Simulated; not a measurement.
**Geometry relaxation of AlPH5ClO2 (part 1 of 2)**

System: AlPH5ClO2.
Method: RKS B3LYP-D4/def2-SVP.

The input holds or restrains some coordinates. It belongs to a series of runs on one base structure; here: pulled along the bonds that form and break, towards end A. Figures and captions count atoms from 1; the log counts them from 0 in places.

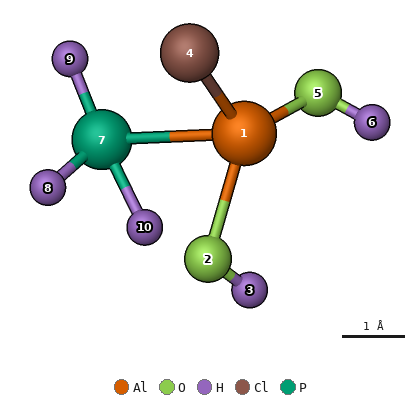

The starting structure (ball-and-stick view, seen at a tilt; atoms are numbered from 1 in the order of the input). Sticks mark near contacts. Bond lengths as drawn: Al–Cl 2.23 Å, Al–O 1.78 to 2.13 Å, Al–P 2.58 Å, H–O 1.01 Å and H–P 1.42 to 1.65 Å.

## Results in brief

```json
{"quantity": "outcome", "value": "converged under the restraints of the input"}
{"quantity": "total energy", "value": "−32578.0928 eV"}
{"quantity": "mean-field energy", "value": "−32577.7132 eV"}
{"quantity": "largest force (length of the vector) at the end, held atoms and coordinates included", "value": "0.989 eV/Å"}
{"quantity": "hardware", "value": "2 threads of Arm Neoverse V2, 24 GiB of memory available, shared host"}
{"quantity": "wall time", "value": "53 s (CPU time 1.7 min)"}
{"quantity": "peak memory", "value": "0.25 GiB"}
```

## Input file
```yaml
crystal:
  periodic: [false, false, false]
  atoms:
    - { symbol: Al, position_ang: [0.0, 0.0, 0.0] }
    - { symbol: O, position_ang: [0.0, 0.0, 2.13] }
    - { symbol: H, position_ang: [-0.9095, -0.2814, 2.4671] }
    - { symbol: Cl, position_ang: [1.9312, 0.0, -1.115] }
    - { symbol: O, position_ang: [-1.5415, 0.0, -0.89] }
    - { symbol: H, position_ang: [-2.0512, -0.8467, -0.6815] }
    - { symbol: P, position_ang: [0.5502, 2.3857, 0.8135] }
    - { symbol: H, position_ang: [1.614, 2.3328, 1.7527] }
    - { symbol: H, position_ang: [0.9365, 3.1868, -0.2935] }
    - { symbol: H, position_ang: [0.2834, 1.2287, 1.9613] }
basis:
  gaussian: { orbitals: def2-SVP }
hamiltonian:
  xc: b3lyp
  dispersion: d4
relax:
  f_tol: 0.15
  max_steps: 25
  restrain:
    - { distance: [0, 6], at: 3.48, k: 30.0 }
    - { distance: [9, 1], at: 2.21, k: 30.0 }
    - { distance: [0, 1], at: 1.78, k: 30.0 }
    - { distance: [9, 6], at: 1.42, k: 30.0 }
output:
  orbitals: {}
```

Command:
```bash
dft run input.yaml --threads 2 --pin off --max-ram 3072MiB --backend cpu --events-out ev --progress --plain --runs-dir out
```

## Output
```
The last accepted step is kept in [file] (removed where the run ends without a failure and the disk answers)
Engine: dft, aarch64-unknown-linux-gnu
Functional definition: B3LYP
  parameter a0 = 0.2
  parameter ax = 0.72
  parameter ac = 0.81
  exchange = (1 - a0 - ax)*slater_x + ax*b88_x + a0*exact_x
  correlation = (1 - ac)*vwn_rpa_c + ac*lyp_c
1072 factors; integrals over basis functions are off by at most 3.1e-4 eV
mean field evaluation 1: about -32565.3324 eV, gradient 6.9e1 eV
mean field evaluation 2: about -32532.8430 eV, gradient 1.4e2 eV
mean field evaluation 4: about -32574.0734 eV, gradient 1.0e1 eV
mean field evaluation 8: about -32574.2714 eV, gradient 2.1e-1 eV
mean field evaluation 16: about -32574.2715 eV, gradient 1.2e-5 eV
mean field -32574.27151277 eV, -1197.0823984601 hartree, gradient 1.2e-5 eV, S^2 0.000000; 0 other end points of the search recorded, 0 dependent functions left out
the calculation of the forces begins
reference -32574.27177651 eV, -1197.0824081524 hartree; 33, 33 occupied and 74, 74 virtual orbitals, 1072 factors
relax step   1: F+E_penalty+E_count = -32574.67025263 eV  Δ(F+E_penalty+E_count) = +0.000e0 eV  max|allowed force component| = 2.856e0 eV/Å  E_restraint = 27.98494334 eV  max|allowed force component, restraints' pulls added| = 2.926e1 eV/Å  Δτ_max = 0.0000 Å  (28 SCF iters, accepted)
  distance Al 0 - P 6 = 2.5799 Å
  distance H 9 - O 1 = 1.2722 Å
  distance Al 0 - O 1 = 2.1300 Å
  distance H 9 - P 6 = 1.6514 Å
these checks for a lower state are left out or cut short: starts, cluster_reference, orbital_swaps, neighbouring_geometries, increment
1072 factors; integrals over basis functions are off by at most 3.3e-4 eV
mean field -32573.89681401 eV, -1197.0686285346 hartree, gradient 1.7e-5 eV, S^2 0.000000; 0 other end points of the search recorded, 0 dependent functions left out
[... from here on the field's lines of each further geometry are left out, up to the last ...]
relax step   2: F+E_penalty+E_count = -32574.28593006 eV  Δ(F+E_penalty+E_count) = +3.843e-1 eV  max|allowed force component| = 2.596e0 eV/Å  E_restraint = 12.13129194 eV  max|allowed force component, restraints' pulls added| = 2.042e1 eV/Å  Δτ_max = 0.1948 Å  (36 SCF iters, accepted)
relax step   3: F+E_penalty+E_count = -32574.92263095 eV  Δ(F+E_penalty+E_count) = -6.367e-1 eV  max|allowed force component| = 2.527e0 eV/Å  E_restraint = 2.88268261 eV  max|allowed force component, restraints' pulls added| = 9.726e0 eV/Å  Δτ_max = 0.1949 Å  (34 SCF iters, accepted)
relax step   4: F+E_penalty+E_count = -32576.22977478 eV  Δ(F+E_penalty+E_count) = -1.307e0 eV  max|allowed force component| = 2.230e0 eV/Å  E_restraint = 0.18306267 eV  max|allowed force component, restraints' pulls added| = 3.831e0 eV/Å  Δτ_max = 0.1947 Å  (30 SCF iters, accepted)
relax step   5: F+E_penalty+E_count = -32577.51135494 eV  Δ(F+E_penalty+E_count) = -1.282e0 eV  max|allowed force component| = 1.285e0 eV/Å  E_restraint = 0.04147613 eV  max|allowed force component, restraints' pulls added| = 1.904e0 eV/Å  Δτ_max = 0.1949 Å  (28 SCF iters, accepted)
relax step   6: F+E_penalty+E_count = -32577.91415231 eV  Δ(F+E_penalty+E_count) = -4.028e-1 eV  max|allowed force component| = 1.000e0 eV/Å  E_restraint = 0.01950947 eV  max|allowed force component, restraints' pulls added| = 9.521e-1 eV/Å  Δτ_max = 0.2000 Å  (28 SCF iters, accepted)
relax step   7: F+E_penalty+E_count = -32578.01244182 eV  Δ(F+E_penalty+E_count) = -9.829e-2 eV  max|allowed force component| = 9.923e-1 eV/Å  E_restraint = 0.01969845 eV  max|allowed force component, restraints' pulls added| = 1.884e-1 eV/Å  Δτ_max = 0.1999 Å  (27 SCF iters, accepted)
relax step   8: F+E_penalty+E_count = -32578.02780117 eV  Δ(F+E_penalty+E_count) = -1.536e-2 eV  max|allowed force component| = 9.706e-1 eV/Å  E_restraint = 0.01964351 eV  max|allowed force component, restraints' pulls added| = 1.005e-1 eV/Å  Δτ_max = 0.1271 Å  (28 SCF iters, accepted)
relax step   9: F+E_penalty+E_count = -32577.96350062 eV  Δ(F+E_penalty+E_count) = +6.430e-2 eV  max|allowed force component| = 2.454e0 eV/Å  E_restraint = 0.01783405 eV  max|allowed force component, restraints' pulls added| = 2.454e0 eV/Å  Δτ_max = 0.1955 Å  (27 SCF iters, rejected (line search))
relax step  10: F+E_penalty+E_count = -32578.03656648 eV  Δ(F+E_penalty+E_count) = -8.765e-3 eV  max|allowed force component| = 9.466e-1 eV/Å  E_restraint = 0.01827201 eV  max|allowed force component, restraints' pulls added| = 1.024e-1 eV/Å  Δτ_max = 0.0936 Å  (25 SCF iters, accepted)
relax step  11: F+E_penalty+E_count = -32578.04607765 eV  Δ(F+E_penalty+E_count) = -9.511e-3 eV  max|allowed force component| = 9.670e-1 eV/Å  E_restraint = 0.01818617 eV  max|allowed force component, restraints' pulls added| = 1.447e-1 eV/Å  Δτ_max = 0.0997 Å  (24 SCF iters, accepted)
relax step  12: F+E_penalty+E_count = -32578.05358124 eV  Δ(F+E_penalty+E_count) = -7.504e-3 eV  max|allowed force component| = 9.798e-1 eV/Å  E_restraint = 0.01840884 eV  max|allowed force component, restraints' pulls added| = 3.533e-1 eV/Å  Δτ_max = 0.1490 Å  (27 SCF iters, accepted)
relax step  13: F+E_penalty+E_count = -32578.06486815 eV  Δ(F+E_penalty+E_count) = -1.129e-2 eV  max|allowed force component| = 9.730e-1 eV/Å  E_restraint = 0.01809434 eV  max|allowed force component, restraints' pulls added| = 3.184e-1 eV/Å  Δτ_max = 0.1243 Å  (25 SCF iters, accepted)
relax step  14: F+E_penalty+E_count = -32578.08059489 eV  Δ(F+E_penalty+E_count) = -1.573e-2 eV  max|allowed force component| = 9.747e-1 eV/Å  E_restraint = 0.01773236 eV  max|allowed force component, restraints' pulls added| = 1.602e-1 eV/Å  Δτ_max = 0.2000 Å  (26 SCF iters, accepted)
relax step  15: F+E_penalty+E_count = -32578.08120890 eV  Δ(F+E_penalty+E_count) = -6.140e-4 eV  max|allowed force component| = 9.651e-1 eV/Å  E_restraint = 0.01750489 eV  max|allowed force component, restraints' pulls added| = 3.890e-1 eV/Å  Δτ_max = 0.1950 Å  (27 SCF iters, accepted)
the calculation of the forces begins
reference -32577.71324887 eV, -1197.2088799288 hartree; 33, 33 occupied and 74, 74 virtual orbitals, 1072 factors
relax step  16: F+E_penalty+E_count = -32578.09255017 eV  Δ(F+E_penalty+E_count) = -1.134e-2 eV  max|allowed force component| = 9.789e-1 eV/Å  E_restraint = 0.01827978 eV  max|allowed force component, restraints' pulls added| = 1.434e-1 eV/Å  Δτ_max = 0.0387 Å  (23 SCF iters, accepted)
  distance Al 0 - P 6 = 3.4782 Å
  distance H 9 - O 1 = 2.2173 Å
  distance Al 0 - O 1 = 1.7468 Å
  distance H 9 - P 6 = 1.4277 Å
1072 factors; integrals over basis functions are off by at most 5.4e-4 eV
mean field evaluation 128: about -32577.7130 eV, gradient 2.2e-3 eV
```

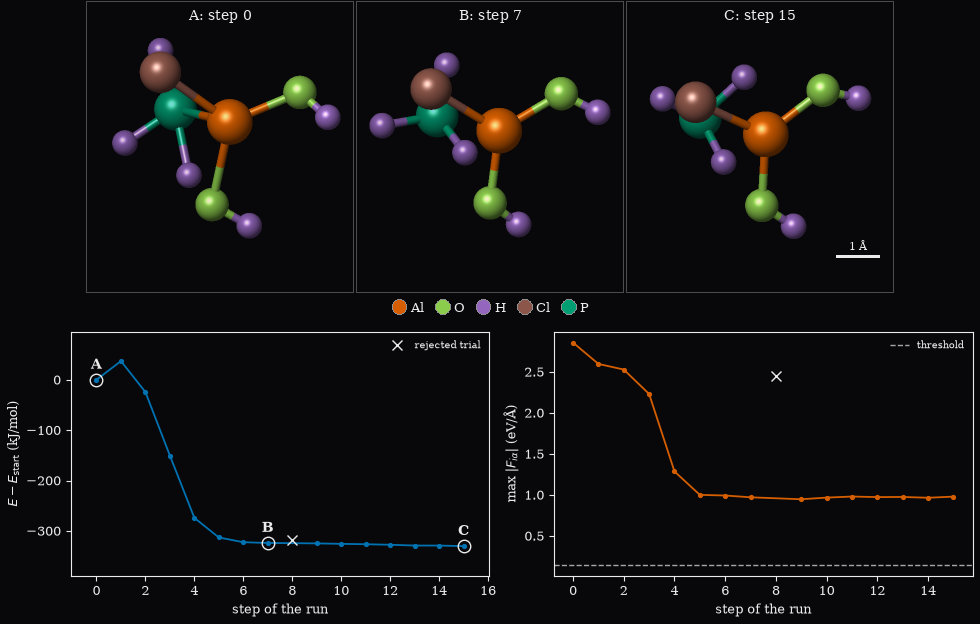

Frames of the restrained relaxation (ball-and-stick view, seen at a tilt) above the curves, on which the letters mark them (the first geometry is step 0 here and step 1 in the log).

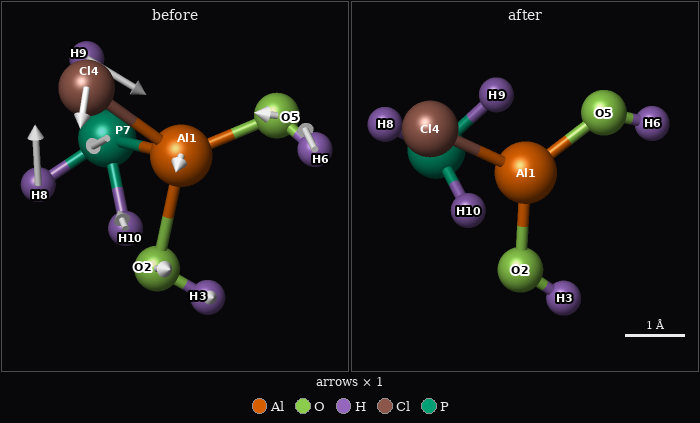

Before (left) and after (right) the restrained relaxation, at one scale (ball-and-stick view, seen at a tilt). The white arrows give the displacements, at true length. After 15 geometry steps the energy has fallen by 330.2 kJ/mol. Largest force component: 2.9 eV/Å at the start, 0.98 eV/Å at the end. The line search rejected the trial step at point 8 (counted from 0) and went back. H9 moves most after the best rigid fit: 1.20 Å. By element the largest moves are H 1.20 Å, Cl 0.77 Å, P 0.76 Å, O 0.55 Å, Al 0.38 Å. Distances before and after: Al1–P7 2.580 → 3.478 Å, Al1–O2 2.130 → 1.747 Å, P7–H10 1.651 → 1.428 Å, Al1–Cl4 2.230 → 2.091 Å. Bonds break: Al1–P7 (2.58 → 3.48 Å). Among the angles that change: H9–P7–H10 168.8° → 93.4°, H8–P7–H10 68.6° → 92.3°, Al1–O5–H6 109.5° → 127.8°. (Atoms are counted from 1 in the order of the input.)

```
mean field -32577.71298952 eV, -1197.2088703980 hartree, gradient 6.7e-5 eV, S^2 0.000000; 1 other end points of the search recorded, 0 dependent functions left out
the calculation of the forces begins
reference -32577.71324887 eV, -1197.2088799288 hartree; 33, 33 occupied and 74, 74 virtual orbitals, 1072 factors
Total energy: -32578.09280952 eV, -1197.2228285254 hartree
Atom 0 at     0.161773    -0.291687     0.175320 Å, force    -0.129983    -0.048312     0.978903 eV/Å
Atom 1 at    -0.062384    -0.527800     1.891503 Å, force     0.029737    -0.109635    -0.958230 eV/Å
Atom 2 at    -0.924457    -0.600871     2.317286 Å, force     0.082557     0.013974    -0.045930 eV/Å
Atom 3 at     2.111749    -0.464598    -0.558120 Å, force    -0.013458    -0.022253     0.018894 eV/Å
Atom 4 at    -1.072812    -0.033352    -0.956626 Å, force    -0.100483     0.009668     0.063886 eV/Å
Atom 5 at    -2.014783     0.072759    -0.788805 Å, force     0.116114    -0.016545    -0.042315 eV/Å
Atom 6 at     0.628205     2.952065     1.340677 Å, force     0.087956     0.020660    -0.243729 eV/Å
Atom 7 at     1.832691     2.465814     0.736966 Å, force    -0.054270     0.074562     0.021854 eV/Å
Atom 8 at    -0.139062     2.773014     0.138449 Å, force     0.031638     0.029995     0.086881 eV/Å
Atom 9 at     0.292178     1.660555     1.847951 Å, force    -0.049809     0.047886     0.119787 eV/Å
Dipole moment:    -0.701406    -0.016719     0.187391 e Å
```

## Trajectory as extended XYZ (Å, eV, eV/Å), 16 frames, from step=1 to step=16
```
10
Properties=species:S:1:pos:R:3:forces:R:3 step=1 energy=-32574.67025
Al    0.0000    0.0000    0.0000    1.3658   2.8562   0.0944
O     0.0000    0.0000    2.1300   -0.6238   0.0848  -1.5943
H    -0.9095   -0.2814    2.4671    1.4610   1.1249  -0.1573
Cl    1.9312    0.0000   -1.1150   -1.0011  -1.1914   0.3877
O    -1.5415    0.0000   -0.8900    0.3918  -2.3432   1.7369
H    -2.0512   -0.8467   -0.6815    0.5904   1.6000  -0.6765
P     0.5502    2.3857    0.8135   -1.1438   0.7390  -0.1711
H     1.6140    2.3328    1.7527    0.9260   0.0612  -0.6817
H     0.9365    3.1868   -0.2935    0.2438  -0.1513   0.3349
H     0.2834    1.2287    1.9613   -2.2100  -2.7803   0.7270
10
Properties=species:S:1:pos:R:3:forces:R:3 step=2 energy=-32574.28593
Al   -0.0166   -0.1608    0.0202    1.1348   2.5964   1.1523
O    -0.0280   -0.1442    2.0410   -0.6523  -0.0985  -1.7629
H    -0.9117   -0.2810    2.4713    0.8915   0.1296  -0.4200
Cl    1.9154   -0.0196   -1.1084   -1.3606  -0.9037   0.7641
O    -1.5348   -0.0203   -0.8724    0.7835  -1.6408   1.2466
H    -2.0554   -0.8392   -0.6894    0.0208   0.8535  -0.4458
P     0.5577    2.5567    0.9065   -1.2836   0.8571   1.5750
H     1.6411    2.3363    1.7547    1.5969   0.5895  -0.4008
H     0.9430    3.1934   -0.2933    0.3092  -0.7845  -0.1371
H     0.3024    1.3846    1.9143   -1.4403  -1.5986  -1.5714
10
Properties=species:S:1:pos:R:3:forces:R:3 step=3 energy=-32574.92263
Al   -0.0315   -0.2735    0.0587    0.7096   1.6342   1.3849
O    -0.0617   -0.3147    1.9528   -0.5425  -0.5220  -1.9325
H    -0.9094   -0.2909    2.4613    0.7833  -0.1660  -0.7861
Cl    1.8889   -0.0302   -1.0906   -1.5812  -0.6285   1.0836
O    -1.5175   -0.0375   -0.8583    0.9595  -1.2178   0.9638
H    -2.0610   -0.8334   -0.6927   -0.2279   0.5286  -0.3242
P     0.5629    2.7120    1.0001   -0.9471   2.5274   2.4118
H     1.6744    2.3520    1.7502    1.8499   0.8619  -0.3019
H     0.9477    3.1689   -0.2993    0.1994  -1.7629  -0.2159
H     0.3202    1.5533    1.8624   -1.2029  -1.2548  -2.2833
10
Properties=species:S:1:pos:R:3:forces:R:3 step=4 energy=-32576.22977
Al   -0.0386   -0.3269    0.0951    0.5894   1.2729   0.5126
O    -0.0844   -0.4429    1.8800   -0.5816  -0.3059  -1.0460
H    -0.8932   -0.2998    2.4318    0.9071  -0.2408  -0.8845
Cl    1.8464   -0.0415   -1.0563   -1.3943  -0.5143   1.0790
O    -1.4928   -0.0580   -0.8431    0.8397  -0.9380   0.7662
H    -2.0686   -0.8267   -0.6958   -0.3519   0.3292  -0.2640
P     0.5655    2.8754    1.1060   -0.0390   2.2299   1.4411
H     1.7261    2.3866    1.7389    1.3666   0.8960  -0.3782
H     0.9472    3.0964   -0.3005   -0.1535  -1.7318   0.6267
H     0.3057    1.6433    1.7885   -1.1825  -0.9972  -1.8530
```
